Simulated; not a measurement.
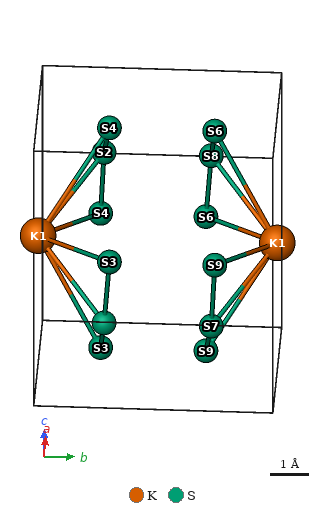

This is the input geometry for a relaxation of solid KS₈ (a generated structure, set up in Pmmm). A ball-and-stick model of the cell of the calculation, seen from a free direction.

Level of theory: DFT PBE+D3(BJ), scalar-relativistic, plane waves, PAW.

The input:
```yaml
crystal:
  lattice:
    - [4.204033784, 0.0, 0.0]
    - [0.0, 6.3589856531, 0.0]
    - [0.0, 0.0, 8.0418057279]
  atoms:
    - { symbol: K, position: [0.5, 0.0, 0.5] }
    - { symbol: S, position: [0.5, 0.2757322041, 0.8346073925] }
    - { symbol: S, position: [0.0, 0.2798048284, 0.2367303025] }
    - { symbol: S, position: [0.0, 0.2798048284, 0.7632696975] }
    - { symbol: S, position: [0.5, 0.2757322041, 0.1653926075] }
    - { symbol: S, position: [0.0, 0.7201951716, 0.7632696975] }
    - { symbol: S, position: [0.5, 0.7242677959, 0.1653926075] }
    - { symbol: S, position: [0.5, 0.7242677959, 0.8346073925] }
    - { symbol: S, position: [0.0, 0.7201951716, 0.2367303025] }
basis:
  ecutwfc: 420
kpoints:
  mp_grid: { grid: [10, 6, 6] }
hamiltonian:
  xc: pbe
  dispersion: d3bj
scf:
  occupations: { method: gaussian, width: 0.1 }
output:
  forces: true
  stress: true
  eigenvalues: true
relax:
  adjacent_minimum: "off"
  f_tol: 0.01
  max_steps: 80
  cell: { stress_tol: 0.05 }
```

Launched with:
```bash
dft run input.yaml --threads 1 --pin off --max-ram 2560MiB --backend cpu --events-out ev --progress --plain --runs-dir out
```

### What does the optimiser find from here?

After 12 accepted moves (15 points after the start) the energy has fallen by 1.150 eV per cell of the calculation. Largest force component: 0.36 eV/Å at the start, 0.0014 eV/Å at the end. The pressure goes from −0.05 to −0.01 GPa. The line search rejected the trial step at point 6 of the run, counted from 0. At 2 points the geometry stayed and the basis and grid were re-selected for the new cell (energy shift of 16.6 meV per cell of the calculation at most each time). The largest moves relative to the cell, 0.57 Å, are those of S3, S4, S6 and S9. S3 goes along +c. K stays in place. The volume changes by +12.3 %, with a 4.204 → 3.796 Å (−9.7 %), b 6.359 → 6.611 Å (+4.0 %), c 8.042 → 9.623 Å (+19.7 %). Among the contacts that change: S2–S5 2.660 → 3.709 Å, K1–S2 3.212 → 3.463 Å, K1–S3 3.474 → 3.306 Å, S2–S4 2.179 → 2.143 Å. Among the angles between lasting bonds that change: S2–S4–S2 149.4° → 124.7°, K1–S4–S2 64.6° → 75.6°, K1–S2–S4 77.6° → 67.6°. The space group stays Pmmm (No. 47). The run took 25 min on 1 thread of Intel(R) Xeon(R) Processor @ 2.50GHz (Skylake/Cascade Lake) (shared host), peak memory 0.9 GiB.

The structure at the end:

```
K S
1.0
     3.79571    0.00000    0.00000
     0.00000    6.61073    0.00000
     0.00000    0.00000    9.62284
K S
1 8
Direct
  0.50000 0.00000 0.50000
  0.50000 0.27270 0.80727
  0.00000 0.28196 0.29595
  0.00000 0.28196 0.70405
  0.50000 0.27270 0.19273
  0.00000 0.71804 0.70405
  0.50000 0.72730 0.19273
  0.50000 0.72730 0.80727
  0.00000 0.71804 0.29595
```

The end point in the same view:

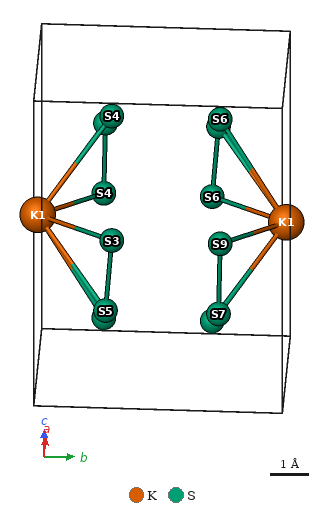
